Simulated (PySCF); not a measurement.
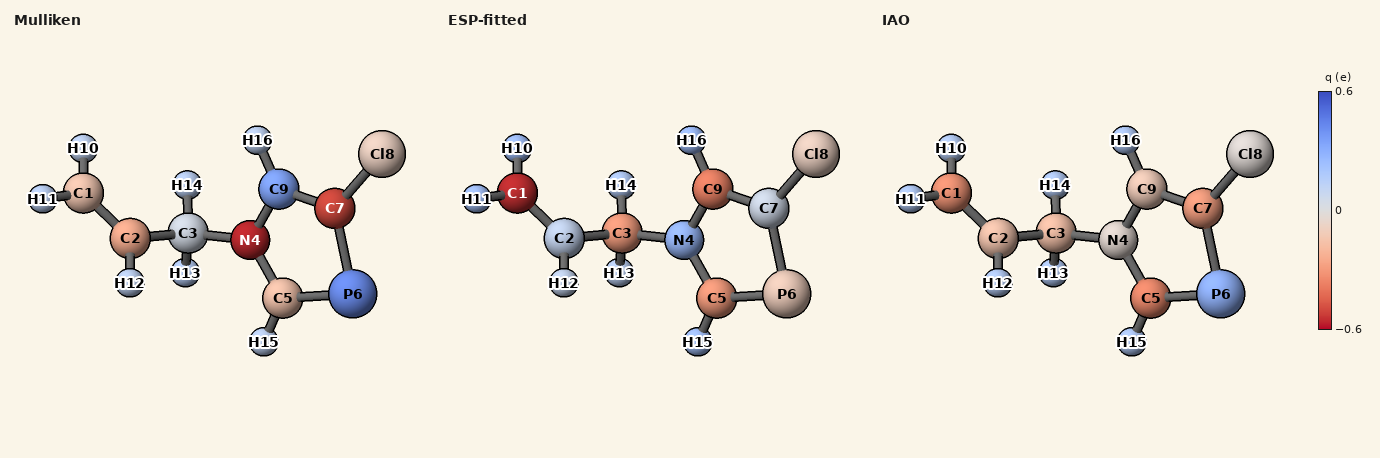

Atomic charges of one calculation by 3 schemes, on one colour scale. The geometry was computed by an optimisation with GFN2-xTB. No frequency run is at hand to confirm it as a minimum. Computed with PBE0/pcSseg-1 (PySCF 2.14.0).

On which atom do the schemes disagree most?

Answer. On N4 (from −0.56 to 0.25 e).

List the charges (e), one line for each set of equivalent atoms.

```json
{"atom": "C1", "Mulliken": "−0.14", "ESP-fitted": "−0.54", "IAO": "−0.31"}
{"atom": "C2", "Mulliken": "−0.23", "ESP-fitted": "0.10", "IAO": "−0.14"}
{"atom": "C3", "Mulliken": "0.04", "ESP-fitted": "−0.28", "IAO": "−0.16"}
{"atom": "N4", "Mulliken": "−0.56", "ESP-fitted": "0.25", "IAO": "−0.03"}
{"atom": "C5", "Mulliken": "−0.15", "ESP-fitted": "−0.29", "IAO": "−0.34"}
{"atom": "P6", "Mulliken": "0.41", "ESP-fitted": "−0.10", "IAO": "0.27"}
{"atom": "C7", "Mulliken": "−0.49", "ESP-fitted": "0.05", "IAO": "−0.28"}
{"atom": "Cl8", "Mulliken": "−0.08", "ESP-fitted": "−0.08", "IAO": "−0.02"}
{"atom": "C9", "Mulliken": "0.33", "ESP-fitted": "−0.36", "IAO": "−0.11"}
{"atom": "H10", "Mulliken": "0.12", "ESP-fitted": "0.22", "IAO": "0.15"}
{"atom": "H11", "Mulliken": "0.13", "ESP-fitted": "0.21", "IAO": "0.16"}
{"atom": "H12", "Mulliken": "0.12", "ESP-fitted": "0.10", "IAO": "0.15"}
{"atom": "H13", "Mulliken": "0.15", "ESP-fitted": "0.13", "IAO": "0.16"}
{"atom": "H14", "Mulliken": "0.13", "ESP-fitted": "0.16", "IAO": "0.16"}
{"atom": "H15", "Mulliken": "0.12", "ESP-fitted": "0.21", "IAO": "0.16"}
{"atom": "H16", "Mulliken": "0.11", "ESP-fitted": "0.23", "IAO": "0.17"}
```

The geometry is semi-empirical. Around P such bond lengths and angles can be off by a tenth of an ångström or more and by several degrees, and values that hang on the shape move with them.

Run time: the PBE0/pcSseg-1 NMR shielding run behind this (16 atoms in its input) needed 1.9 min (wall time) on one thread (processor not recorded).
